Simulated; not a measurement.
## Electronic structure of CH5InOS2 in real space

```xyz
10

C    -0.0118    0.9762    1.3591
O    -0.1689   -0.3462    0.9196
In   -0.0118   -0.8361   -0.9939
S    -0.3178   -3.1278   -1.4694
S     0.4579    0.8802   -2.5621
H     0.9823    1.3869    1.1320
H    -0.1312    0.9960    2.4475
H    -0.7623    1.6585    0.9353
H    -0.5231   -3.4058   -0.1694
H     0.4867    1.8182   -1.5987
```

Geometry: PBE0-D4/def2-TZVP; core potentials replace the inner electrons of In.

These are results of an electronic-structure code, RKS PBE0-D4/def2-TZVPP, not measurements.

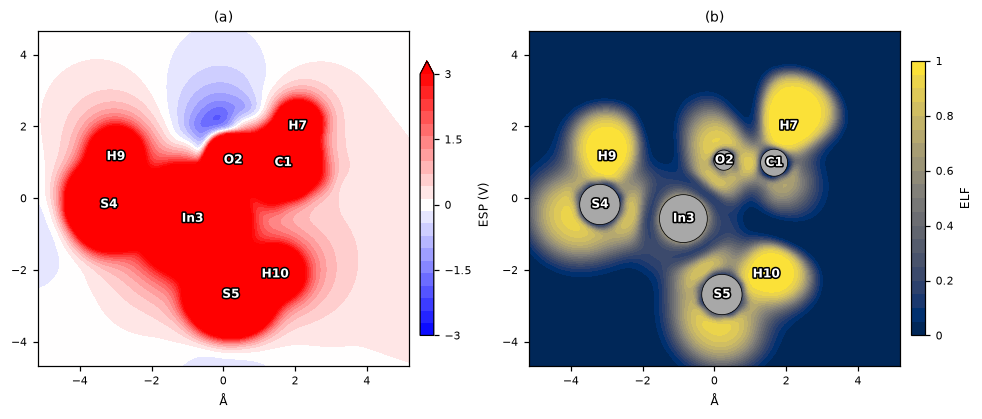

Figure 1. (a) molecular electrostatic potential; (b) ELF on the plane of atoms In3, S4 and H9. Grey discs cover the atomic cores in the ELF map.

**Read the bonding off the picture.**

Atoms in the plane: C, O, In, S and H.
C–O (1.40 Å): the ELF peaks at about 0.90 between the atoms: a polar covalent bond.
In–O (1.98 Å): the ELF peaks at about 0.85 in the valence shell of O, 0.6 Å from its nucleus, and drops to about 0.15 between the two atoms.
In–S (2.36 Å): the ELF peaks at about 0.85 in the valence shell of S, 0.9 Å from its nucleus, and drops to about 0.20 between the two atoms.
C–H (1.10 Å): the ELF climbs to about 1 towards the hydrogen, as it does in any bond to H; an ordinary covalent bond to hydrogen.
S–H (1.34 Å): the ELF climbs to about 1 towards the hydrogen.
The ELF also peaks beside S5, S4 and O2, away from the bonds: lone-pair regions.
In this plane, outside the dense part of the molecule, the potential is most negative (−1.9 V) near O2.

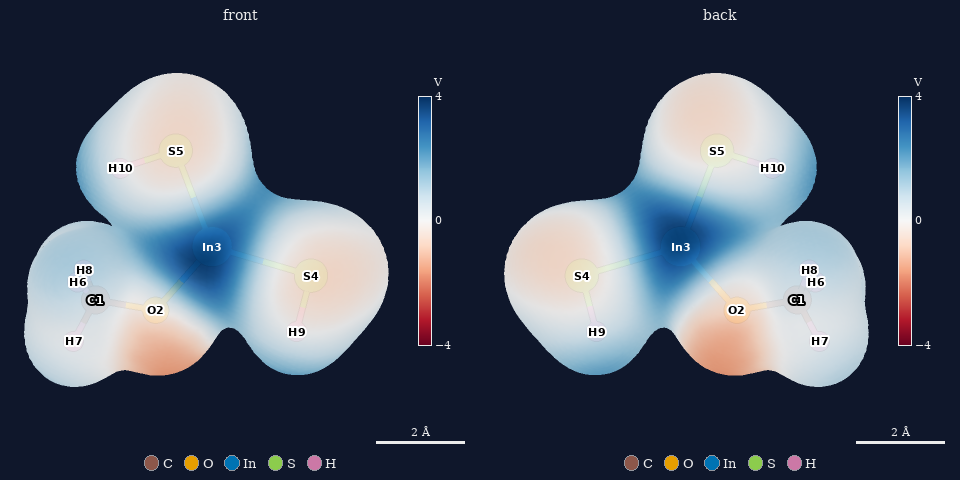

Figure 2. The electrostatic potential painted on the density surface at 0.004 e/bohr³, seen from the front and from behind; red is negative and blue positive.

**Where is the surface potential most negative and most positive?**

The most negative region (about −1.6 V) lies over O2, the most positive (about +3.8 V) over In3. O2 is a likely acceptor of a hydrogen bond.

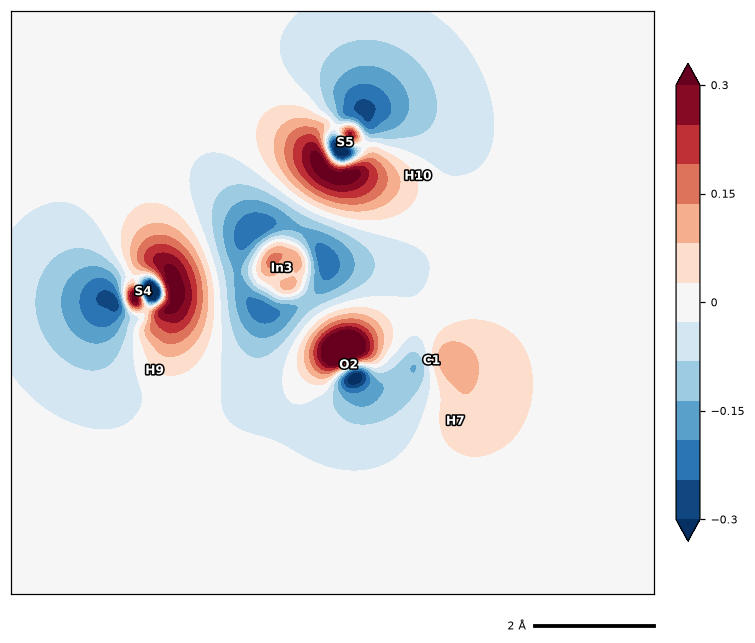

Figure 3. One frontier orbital on the plane of atoms O2, C1 and H7 (values in Å⁻³ᐟ²; the overall sign is arbitrary).

**Which orbital is it: HOMO or LUMO?**

The LUMO, at −1.72 eV. It lies mainly on In3 (about 45 %), S4 (about 20 %), S5 (about 20 %) and O2 (about 10 %).

The PBE0-D4/def2-TZVPP single point behind this (10 atoms in its input) took 4.5 s of wall time on 4 threads of Arm Neoverse V1. Launch command: `dft run in.yaml --threads 4 --pin off --events-out ev --progress --plain --max-ram 10444MiB`. The host was shared, and the program was a development build.
